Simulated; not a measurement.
# F-terminated Sn(111) slab, 1 bilayer: phonon inputs changed

Wanted: the effect of changed and faulty phonon settings on F-terminated Sn(111) slab, 1 bilayer.

Main program and level: unnamed code; DFT PBE, scalar-relativistic, plane waves, PAW.

### 1. The starting structure

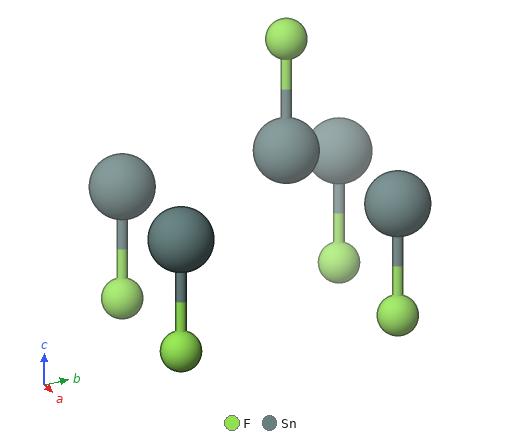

The starting structure, seen slightly off an axis (fluorine green, tin teal). Some periodic images of atoms are drawn too.

The cell holds 4 atoms: 2 F and 2 Sn. Its edges and angles: a = 5.022 Å, b = 5.022 Å, c = 33.474 Å, α = 90.0°, β = 90.0°, γ = 120.0°. Vacuum lies along c.

### 2. Modes at Γ

The cell comes from relaxations at this level that are not shown. The zone centre comes first: it holds the modes that light can see, as far as symmetry allows. No field response is asked, since the mesh shows no gap.

input.yaml

```yaml
crystal:
  lattice:
    - [5.0217518774, 0.0, 0.0]
    - [-2.5108759387, 4.3489646974, 0.0]
    - [0.0, 0.0, 33.473511648]
  atoms:
    - { symbol: F, position: [0.0, 0.0, 0.1998743307] }
    - { symbol: F, position: [0.3333333333, 0.6666666667, 0.3329872999] }
    - { symbol: Sn, position: [0.0, 0.0, 0.2585217496] }
    - { symbol: Sn, position: [0.3333333333, 0.6666666667, 0.274339881] }
  periodic: [true, true, false]
kpoints:
  mp_grid: { grid: [10, 10, 1] }
hamiltonian:
  xc: pbe
scf:
  occupations: { method: methfessel_paxton, width: 0.15 }
output:
  eigenvalues: true
phonons:
  method: dfpt
```

On the command line:

```sh
> dft run input.yaml --threads 8 --pin off --max-ram 14336MiB --backend cpu --events-out ev --progress --plain --runs-dir out
```

Numbers of over 12 decimals in the logs are rounded to 6 here.

Output:

```text
Warning: crystal.symmetry: narrowed to the stabiliser of the run's FFT grids — unitary ops 12 → 6. A phonons.method: dfpt run fills in the rows of the dynamical matrix that it does not solve by its symmetry operations, which is exact only for operations that map its FFT grids onto themselves: filled in by any other, the frequencies could depend on the order in which like atoms are typed, or, by more than the grids' own error, on where the crystal sits among the grids' points. Excluded: 6 operations. The run can therefore solve more perturbations, solve them on more k-points, or both, and cost more. [rest of the remark cut]
Engine: dft, aarch64-unknown-linux-gnu
Pseudopotentials: kind: paw
Pseudopotential: F, paw, valence charge 7, recommended cutoff 420 eV (normal), F.paw
Pseudopotential: Sn, paw, valence charge 14, recommended cutoff 420 eV (normal), Sn.paw
Functional definition: PBE
  parameter kappa = 0.804
  parameter beta = 0.066725
  exchange = pbe_x(kappa = kappa, mu = beta*pi^2/3)
  correlation = pbe_c(beta = beta)
Crystal: 4 atoms, lattice volume = 731.042 Å³
Basis set: ecut = 420 eV, 14397 PW (Γ), exchange–correlation on 72×72×450 points (8 copies of the dense FFT grid, shifted against one another)
Bands: 26, of which v1, the nominal top of the filled ones, is band 21 counted from 1 (20 counted from 0)
Symmetry: 12 space group operations
k-points: 31 of 100 (irreducible under 2 space group operations, time reversal used)
Non-local potential: F, projectors of the file, l = 0: 2, l = 1: 2, l = 2: 1
Non-local potential: Sn, projectors of the file, l = 0: 2, l = 1: 2, l = 2: 2, l = 3: 2
PAW form: soft (Blöchl's): semilocal exchange-correlation on the pseudo side does not see the compensation charge
PAW one-centre angular grid: F, 110 points (default); XC on 64 Gauss nodes
PAW one-centre angular grid: Sn, 590 points (default); XC on 64 Gauss nodes
Initial density: superposition of atomic densities (neutral atoms: chi_scale 0, normalization atom), corrected by the library's trained network
Initial wavefunctions: pseudopotential atomic-orbital guess
Functional: x = pbe(κ = 0.804, μ = 0.219515), c = pbe(β = 0.066725)
SCF iter   1: F=—  HF=-13664.996751 eV  |F-HF|=—  |Δ(HF+E_count)|=         —  Δρ=1.21e-3  dr2=1.58e-2  ethr=1.77e-3  ⟨swp⟩=12.6  Hψ=5730  notcnv=0
preconditioner: auto → LDOS  [insulator: Δε(μ)=0.579 eV  Ē_g=7.792 eV  σ=0.150 eV  W_gap=0.53  n_scr=72 (ndim 8)  ℏωp=5.8 eV  f_vac=0.829  D(μ)=0.43/eV (n_scr^D=2)  ε∞_Penn≈1.6  β→1.0]
SCF iter   2: F=—  HF=-13664.995926 eV  |F-HF|=—  |Δ(HF+E_count)|=   8.25e-4  S|Δr|=    0.00e0  Δρ=1.18e-3  dr2=8.39e-3  ethr=3.77e-5  ⟨swp⟩=3.5  Hψ=2078  notcnv=0  defer=20
SCF iter   3: F=—  HF=-13664.994589 eV  |F-HF|=—  |Δ(HF+E_count)|=   1.34e-3  S|Δr|=    0.00e0  Δρ=7.14e-4  dr2=2.40e-3  ethr=2.00e-5  ⟨swp⟩=2.8  Hψ=1547  notcnv=0  defer=20
SCF iter   4: F=—  HF=-13664.994098 eV  |F-HF|=—  |Δ(HF+E_count)|=   4.91e-4  S|Δr|=    0.00e0  Δρ=1.04e-4  dr2=7.59e-5  ethr=5.72e-6  ⟨swp⟩=3.1  Hψ=1309  notcnv=0  defer=20
SCF iter   5: F=—  HF=-13664.994092 eV  |F-HF|=—  |Δ(HF+E_count)|=   5.60e-6  S|Δr|=    0.00e0  Δρ=4.07e-5  dr2=7.86e-6  ethr=1.81e-7  ⟨swp⟩=3.2  Hψ=1683  notcnv=0  defer=20
SCF iter   6: F=—  HF=-13664.994091 eV  |F-HF|=—  |Δ(HF+E_count)|=   9.02e-7  S|Δr|=    0.00e0  Δρ=7.55e-6  dr2=2.43e-7  ethr=1.87e-8  ⟨swp⟩=3.6  Hψ=1672  notcnv=0  defer=20
SCF iter   7: F=—  HF=-13664.994019 eV  |F-HF|=—  |Δ(HF+E_count)|=   7.26e-5  S|Δr|=    0.00e0  Δρ=8.87e-7  dr2=4.70e-9  ethr=5.79e-10  ⟨swp⟩=3.6  Hψ=1771  notcnv=0  defer=12
SCF iter   8: F=—  HF=-13664.994019 eV  |F-HF|=—  |Δ(HF+E_count)|=   6.09e-8  S|Δr|=    0.00e0  Δρ=2.43e-7  dr2=3.04e-10  ethr=1.12e-11  ⟨swp⟩=3.5  Hψ=1943  notcnv=0  defer=12
SCF iter   9: F=-13664.994019 eV  HF=-13664.994019 eV  |F-HF|=6.95e-10  |Δ(HF+E_count)|=   7.16e-9  S|Δr|=    0.00e0  Δρ=4.08e-8  dr2=6.18e-12  ethr=1.00e-12  ⟨swp⟩=19.8  Hψ=7344  notcnv=0
SCF 1 converged in 9 iterations: F = -13664.994019 eV  dr2 = 6.18e-12
  greatest PAW one-centre occupation: 0.992 electrons in one spin orbital (limit 2), on the Sn atom at site 3 (counted from 0), in its partial waves of l = 2
DFPT response loops at Γ: preconditioner auto → none (partly filled bands, converged f_vac=0.832); β = 0.50; Broyden in place of MSR1
SCF converged after 9 iterations
Stability not checked: this state was not tested for a lower state beside it, because cold or Methfessel-Paxton smearing, or corrected tetrahedra, fill the levels in a way that the test cannot read (fill_not_monotonic; see scf.lower_state_search)
Free energy (F): -13664.994019 eV
Harris-Foulkes:  -13664.994019 eV  (|F-HF|=6.95e-10)
Internal energy: -13664.993703 eV  (E = F + TS)
E sigma→0 (E₀):  -13664.993940 eV
Entropy (-TS):   -0.000316 eV (-0.079 meV/atom)
Fermi energy:    -6.901232 eV
Step filling:    the computed levels leave a gap of 0.0000 eV = 0.0 smearing widths at the electron count; against every level under it full and every level over it empty, smearing changes F+E_penalty+E_count by -0.316 meV and its σ→0 estimate by -0.237 meV
--- Per-component energies (eV) ---
  E_band       = -871.885601
  E_kinetic    = 782.765011
  E_local      = -54033.678545  (includes V_loc(G=0)·N_el)
  E_nonlocal   = 82.815185
  E_hartree    = 26767.670989
  E_xc         = -921.452477
  E_vxc        = -392.315213  (∫ρ·V_xc dr)
  E_paw        = -8676.213172  (= ΣΔE_a)
  E_vpaw       = -846.817949  (= ΣTr[D̂ρ^β])
  E_aug_tail   = 0.004094  (compensation charges beyond the density's cutoff)
  E_ewald      = 22333.095211
  E_smearing   = -0.000316  (= −TS)
  E_closure    = -0.000000  (closes the sum)
  Σ components = -13664.994019   (vs F -13664.994019, Δ=0.00e0)
--- Band table (eV; the first three rows and the last of 31) ---
  k-point 0: bands = [... 17 lower, -10.1920, -10.1920, -7.7517, -6.9056, -6.9056, -5.0170, -3.5516, -3.5516, ... 1 higher]
  k-point 1: bands = [... 17 lower, -10.1906, -10.1792, -8.3265, -7.0199, -6.3267, -4.9308, -3.5668, -3.2853, ... 1 higher]
  k-point 2: bands = [... 17 lower, -10.1883, -10.1480, -9.0105, -7.2674, -5.7507, -4.7132, -3.2731, -2.5925, ... 1 higher]
  k-point 30: bands = [... 17 lower, -10.2030, -10.0231, -9.7604, -8.1828, -4.3111, -3.7496, -2.5103, -2.3553, ... 1 higher]
--- Phonons (Γ-DFPT): 8 representative perturbations + reference, on 31 of 100 k-points (Σ response iterations 41) ---
  ASR residual: 9.831e-4 → 0.000e0 eV/Å²; symmetrization residual: 2.452e-5 eV/Å²
  The last average, over the group as it would stand without the narrowing to the FFT grids, took up to 3.334e-4 eV/Å² of the zone centre's force constants
  ASR residual per site (eV/Å²): 7.69e-4 2.01e-4 6.03e-4 9.83e-4
  Γ frequencies (cm⁻¹): 0.00 0.00 0.00 53.22 53.22 83.49 83.49 94.09 162.82 162.82 566.84 580.03
  non-analytic LO–TO correction: not included (Born effective charges unavailable; polar crystals: no LO–TO splitting at Γ)
```

Run time: 85 s. Hardware: 8 threads of Arm Neoverse V2, shared host; peak memory 3 GiB.

Numbers from this step:

* gap on the k-mesh: 0 eV
* sum-rule residual before enforcement: 9.83e-4 eV/Å²
* point group: -3m
* area per atom: 5.46 Å²
* highest optical mode at the zone centre (no LO-TO term): 580.0 cm⁻¹
* lowest optical zone-centre mode: 53.22 cm⁻¹

Patterns of degenerate modes are one choice out of their space. Modes at Γ, with each element's share of the kinetic energy:

| mode | frequency (cm⁻¹) | symmetry | F % | Sn % |
| --- | --- | --- | --- | --- |
| 1 | 0.0 | acoustic | 14 | 86 |
| 2 | 0.0 | acoustic | 14 | 86 |
| 3 | 0.0 | acoustic | 14 | 86 |
| 4 | 53.2 | Eu | 86 | 14 |
| 5 | 53.2 | Eu | 86 | 14 |
| 6 | 83.5 | Eg | 93 | 7 |
| 7 | 83.5 | Eg | 93 | 7 |
| 8 | 94.1 | A1g | 13 | 87 |
| 9 | 162.8 | Eg | 7 | 93 |
| 10 | 162.8 | Eg | 7 | 93 |
| 11 | 566.8 | A1g | 87 | 13 |
| 12 | 580.0 | A2u | 86 | 14 |

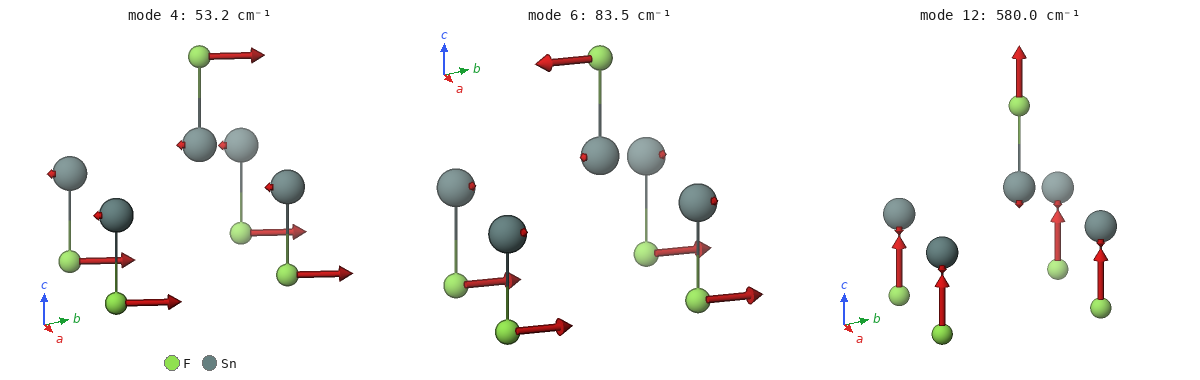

Displacement patterns of modes 4, 6 and 12 at Γ; arrows are exaggerated. Some periodic images of atoms are drawn too.

Before it was imposed, the acoustic sum rule was missed by 9.8e-4 eV/Å². Small misses are needed for a sound result but don't prove that mesh and cutoff are converged. The lowest optical mode is real, 53.2 cm⁻¹.

### 3. The dispersion

Stability and thermal properties need the whole zone. Linear response on a 2×2×1 q mesh gives force constants as far as a supercell of that size would.

input.yaml: that of step 2 with these lines changed.

```diff
@@ -21 +21,10 @@
   method: dfpt
+  qmesh: [2, 2, 1]
+  temperatures: { t_max: 1000, t_step: 50 }
+  qpath:
+    path:
+      - [0.0, 0.0, 0.0]
+      - [0.5, 0.0, 0.0]
+      - [0.33333333, 0.33333333, 0.0]
+      - [0.0, 0.0, 0.0]
+    npoints: 10
```

Output:

```text
[...]
Crystal: 4 atoms, lattice volume = 731.042 Å³
Basis set: ecut = 420 eV, 14397 PW (Γ), exchange–correlation on 72×72×450 points (8 copies of the dense FFT grid, shifted against one another)
Bands: 26, of which v1, the nominal top of the filled ones, is band 21 counted from 1 (20 counted from 0)
Symmetry: 12 space group operations
k-points: 14 of 100 (irreducible under 6 space group operations, time reversal used)
[...]
SCF iter   1: F=—  HF=-13664.996749 eV  |F-HF|=—  |Δ(HF+E_count)|=         —  Δρ=1.22e-3  dr2=1.60e-2  ethr=1.77e-3  ⟨swp⟩=12.6  Hψ=2561  notcnv=0
[...]
SCF iter   9: F=-13664.994019 eV  HF=-13664.994019 eV  |F-HF|=7.17e-10  |Δ(HF+E_count)|=   1.28e-8  S|Δr|=    0.00e0  Δρ=4.23e-8  dr2=7.24e-12  ethr=1.00e-12  ⟨swp⟩=18.9  Hψ=3266  notcnv=0
SCF 1 converged in 9 iterations: F = -13664.994019 eV  dr2 = 7.24e-12
[...]
NSCF: frozen V_eff on 14 k-points
[...]
DFPT response loops at q = (0, 0, 0) (fractional): preconditioner auto → none (partly filled bands, converged f_vac=0.832); β = 0.50; Broyden in place of MSR1
[...]
SCF converged after 9 iterations
[...]
Free energy (F): -13664.994019 eV
[...]
Internal energy: -13664.993703 eV  (E = F + TS)
E sigma→0 (E₀):  -13664.993940 eV
Entropy (-TS):   -0.000316 eV (-0.079 meV/atom)
Fermi energy:    -6.901233 eV
[...]
--- Band table (eV; the first three rows and the last of 14) ---
  k-point 0: bands = [... 17 lower, -10.1920, -10.1920, -7.7517, -6.9056, -6.9056, -5.0170, -3.5516, -3.5516, ... 1 higher]
  k-point 1: bands = [... 17 lower, -10.1906, -10.1792, -8.3265, -7.0199, -6.3267, -4.9308, -3.5668, -3.2853, ... 1 higher]
  k-point 2: bands = [... 17 lower, -10.1883, -10.1480, -9.0105, -7.2674, -5.7507, -4.7132, -3.2731, -2.5925, ... 1 higher]
  k-point 13: bands = [... 17 lower, -10.2108, -9.9600, -9.8651, -8.3944, -3.4920, -3.2008, -2.8486, -2.5750, ... 1 higher]
--- Phonons (Γ-DFPT): 8 representative perturbations + reference (Σ response iterations 42) ---
  ASR residual: 9.635e-4 → 0.000e0 eV/Å²; symmetrization residual: 2.579e-5 eV/Å²
[...]
ASR residual per site (eV/Å²): 7.80e-4 2.08e-4 6.20e-4 9.64e-4
[...]
--- Phonons (arbitrary-q DFPT): 2 irreducible q on the 2×2×1 mesh ---
  q = [0.0000, 0.0000, 0.0000] (star 1, of the zone-centre solve; hermiticity 2.50e-6, symmetrization 1.63e-12, taken by the last average 1.63e-5): -0.00 0.00 0.00 53.22 53.22 83.49 83.49 94.09 162.82 162.82 566.84 580.03
  q = [0.0000, -0.5000, 0.0000] (star 3, 12 solved perturbations on 31 of 100 k-point pairs; hermiticity 1.43e-6, symmetrization 1.73e-10, taken by the last average 1.82e-5): 16.73 23.54 33.90 52.37 87.62 93.46 96.08 131.53 149.32 175.25 551.64 554.37
  sum rule: each row above includes the acoustic sum rule's correction from the zone centre's row sums; it moved no ω² by more than (3.34 cm⁻¹)²
  mesh force constants: q→R imaginary residual 1.41e-17; ASR residual 9.635e-4 → 0.000e0 eV/Å²; symmetrization residual 1.421e-14 eV/Å²
  interpolated dispersion: 31 rows × 12 modes
  density of states and harmonic sums: on the 14×14×1 q-mesh, interpolated from the force constants of a 2×2×1 supercell (no non-analytic term)
  largest difference from the sums on the solved wave vectors: F 6.78e-3 eV, S 1.60e-5 and C_V 5.27e-6 eV/K
  zero-point energy: 0.120629 eV/cell   skipped modes (ω ≤ 0): 18, of them read as no rigid motion or as one in doubt: 15 (6.735e-1 modes/cell left out, lowest -16.13 cm⁻¹)   left out of the sums: 5.74e-2 of the cell's modes: C_V's classical limit lies that fraction below 3 k_B per atom; for a crystal, a wire or a layer, F and S can be off by more, and a phonons.interpolated_qmesh denser along its periods is the remedy for the sampling
```

Elapsed: 3 min, on 8 threads; peak memory 3 GiB; 23 min of CPU time.

This step gave:

```
sum-rule residual before enforcement                    : 9.64e-4 eV/Å²
lowest frequency on the path                            : -15.99 cm⁻¹
highest frequency on the path or at a solved wavevector : 580.0 cm⁻¹
lowest mode on the q mesh (acoustic modes at Γ apart)   : 16.73 cm⁻¹
```

Frequencies (cm⁻¹) solved at each irreducible wavevector; negative means imaginary. Frequencies by wavevector, by row:

| q in reciprocal lattice units | star | mode 1 | mode 2 | mode 3 | mode 4 | mode 10 | mode 11 | mode 12 |
| --- | --- | --- | --- | --- | --- | --- | --- | --- |
| 0 0 0 | 1 | 0 | 0 | 0 | 53.2 | 162.8 | 566.8 | 580 |
| 0 -0.5 0 | 3 | 16.7 | 23.5 | 33.9 | 52.4 | 175.2 | 551.6 | 554.4 |

Symmetry leaves 2 wavevectors to solve. The lowest mode among them, the acoustic zeros apart, lies at q = (0, -0.5, 0) and is real, 16.7 cm⁻¹. Between them the interpolated path dips to 16i cm⁻¹.

### 4. Test: Raman by displacements

The change under test: Raman by displacements. Against the base run the input also has a cap on SCF iterations.

input.yaml, the sections that differ from step 3:

```yaml
scf:
  occupations: { method: methfessel_paxton, width: 0.15 }
  max_iter: 90
phonons:
  method: fd
  supercell: [1, 1, 1]
  raman: true
# crystal, kpoints, hamiltonian, output: as in step 3
```

Output:

```text
Error: invalid value for `phonons.raman`: set with method: fd — Raman tensors are formed of the response to a field inside a basis, which finite displacements do not solve; remove raman or use method: dfpt
```

Elapsed: 0.02 s, on 8 threads; peak memory 0.032 GiB.

The input was rejected at the start.

The program's message: “Error: invalid value for `phonons.raman`: set with method: fd — Raman tensors are formed of the response to a field inside a basis, which finite displacements do not solve; remove raman or use method: …”

The fault put into the input: Raman tensors asked of finite displacements.

### 5. Test: Fermi-Dirac smearing 0.25 eV

The change under test: Fermi-Dirac smearing 0.25 eV. Smearing changes how the states near the Fermi level or the gap screen a displacement.

input.yaml, the sections that differ from step 4:

```yaml
scf:
  occupations: { method: fermi_dirac, width: 0.25 }
phonons:
  method: dfpt
  qmesh: [2, 2, 1]
  temperatures: { t_max: 1000, t_step: 50 }
  qpath:
    path:
      - [0.0, 0.0, 0.0]
      - [0.5, 0.0, 0.0]
      - [0.33333333, 0.33333333, 0.0]
      - [0.0, 0.0, 0.0]
    npoints: 10
# crystal, kpoints, hamiltonian, output: as in step 4
```

Output:

```text
[...]
band count auto-derived: 32 (N_el = 42.0; filled up to band 21; 26 by the electrons, moments and atoms)
[...]
Crystal: 4 atoms, lattice volume = 731.042 Å³
Basis set: ecut = 420 eV, 14397 PW (Γ), exchange–correlation on 72×72×450 points (8 copies of the dense FFT grid, shifted against one another)
Bands: 32, of which v1, the nominal top of the filled ones, is band 21 counted from 1 (20 counted from 0)
Symmetry: 12 space group operations
k-points: 14 of 100 (irreducible under 6 space group operations, time reversal used)
[...]
SCF iter   1: F=—  HF=-13665.031878 eV  |F-HF|=—  |Δ(HF+E_count)|=         —  Δρ=1.26e-3  dr2=1.80e-2  ethr=1.77e-3  ⟨swp⟩=12.0  Hψ=3336  notcnv=0
[...]
SCF iter   9: F=-13665.028483 eV  HF=-13665.028483 eV  |F-HF|=3.64e-12  |Δ(HF+E_count)|=   1.74e-9  Δρ=4.60e-8  dr2=8.08e-12  ethr=1.00e-12  ⟨swp⟩=33.1  Hψ=4427  notcnv=0
SCF 1 converged in 9 iterations: F = -13665.028483 eV  dr2 = 8.08e-12
[...]
SCF converged after 9 iterations
Free energy (F): -13665.028483 eV
[...]
Internal energy: -13664.935069 eV  (E = F + TS)
E sigma→0 (E₀):  -13664.981776 eV
Entropy (-TS):   -0.093415 eV (-23.354 meV/atom)
Fermi energy:    -6.619901 eV
[...]
--- Band table (eV; the first three rows and the last of 14) ---
  k-point 0: bands = [... 17 lower, -10.1992, -10.1992, -7.7447, -6.9029, -6.9029, -5.0161, -3.5482, -3.5482, ... 7 higher]
  k-point 1: bands = [... 17 lower, -10.1979, -10.1864, -8.3221, -7.0174, -6.3220, -4.9299, -3.5637, -3.2820, ... 7 higher]
  k-point 2: bands = [... 17 lower, -10.1956, -10.1548, -9.0089, -7.2651, -5.7456, -4.7123, -3.2700, -2.5891, ... 7 higher]
  k-point 13: bands = [... 17 lower, -10.2180, -9.9656, -9.8700, -8.3943, -3.4867, -3.1993, -2.8448, -2.5722, ... 7 higher]
  ° read free of the cell's end (the report's vacuum.weakly_bound_levels)
[...]
ASR residual: 8.450e-4 → 0.000e0 eV/Å²; symmetrization residual: 5.218e-5 eV/Å²
[...]
ASR residual per site (eV/Å²): 8.17e-4 2.67e-4 7.26e-4 8.45e-4
[...]
--- Phonons (arbitrary-q DFPT): 2 irreducible q on the 2×2×1 mesh ---
[...]
interpolated dispersion: 31 rows × 12 modes
[...]
```

Elapsed: 3.1 min, on 8 threads; peak memory 3.2 GiB; 24 min of CPU time.

Numbers from this step:

```yaml
sum_rule_residual_before_enforcement: 8.45e-4 eV/Å²
lowest_frequency_on_the_path: -16.02 cm⁻¹
highest_frequency_on_the_path_or_at_a_solved_wavevector: 579.7 cm⁻¹
highest_optical_mode_at_the_zone_centre_no_lo_to_term: 579.7 cm⁻¹
lowest_optical_zone_centre_mode: 51.87 cm⁻¹
lowest_mode_on_the_q_mesh_acoustic_modes_at_gamma_apart: 14.87 cm⁻¹
```

Frequencies (cm⁻¹) solved at each irreducible wavevector; negative means imaginary. Frequencies by wavevector, by row:

| q in reciprocal lattice units | star | mode 1 | mode 2 | mode 3 | mode 4 | mode 10 | mode 11 | mode 12 |
| --- | --- | --- | --- | --- | --- | --- | --- | --- |
| 0 0 0 | 1 | 0 | 0 | 0 | 51.9 | 177.3 | 566.3 | 579.7 |
| 0 -0.5 0 | 3 | 14.9 | 22.5 | 32.5 | 51.5 | 174.5 | 551.2 | 554.2 |

Patterns of degenerate modes are one choice out of their space. The modes at Γ (shares of kinetic energy by element, %):

| mode | frequency (cm⁻¹) | symmetry | F % | Sn % |
| --- | --- | --- | --- | --- |
| 1 | 0.0 | acoustic | 14 | 86 |
| 2 | 0.0 | acoustic | 14 | 86 |
| 3 | 0.0 | acoustic | 14 | 86 |
| 4 | 51.9 | Eu | 86 | 14 |
| 5 | 51.9 | Eu | 86 | 14 |
| 6 | 83.2 | Eg | 94 | 6 |
| 7 | 83.2 | Eg | 94 | 6 |
| 8 | 90.9 | A1g | 13 | 87 |
| 9 | 177.3 | Eg | 6 | 94 |
| 10 | 177.3 | Eg | 6 | 94 |
| 11 | 566.3 | A1g | 87 | 13 |
| 12 | 579.7 | A2u | 86 | 14 |

With Fermi-Dirac smearing 0.25 eV the modes on the same q mesh, paired by rank, move by up to 14.5 cm⁻¹.

### 6. Results

```json
{
  "highest optical mode at the zone centre (no LO-TO term), base": "580 cm⁻¹",
  "lowest optical zone-centre mode, base": "53.2 cm⁻¹",
  "highest optical mode at the zone centre (no LO-TO term), Fermi-Dirac smearing 0.25 eV": "580 cm⁻¹",
  "lowest optical zone-centre mode, Fermi-Dirac smearing 0.25 eV": "51.9 cm⁻¹"
}
```

With Raman by displacements the run was refused at the start: Raman tensors asked of finite displacements. With Fermi-Dirac smearing 0.25 eV the modes on the same q mesh, paired by rank, move by up to 14.5 cm⁻¹. With no gap, or one that is small against the smearing, the frequencies hang on the k mesh and the smearing, most of all near Kohn anomalies. In a sheet or slab the interpolated bending branch near Γ is rough, since the rotational sum rule isn't imposed. A semilocal functional can close a gap that the real compound would have, so the metallic treatment may be an artefact of the level. Spin-orbit coupling is left out, which can matter for the heavy elements here. A phonon run warned that its eigensolver left some bands unconverged in a pass. The starting cell was built on a prototype and not taken from a measurement. These are harmonic frequencies at zero temperature: anharmonic shifts, linewidths and thermal expansion are left out.

[Logs are printed without paths, hosts, clocks, repeated set-up lines and the standing remarks that a program may print on its own settings, such as how far it seeks lower states.]

[Hosts, paths, dates, database ids (printed as entryN), source tags and the programs' standing remarks are cut or masked in the printed files.]
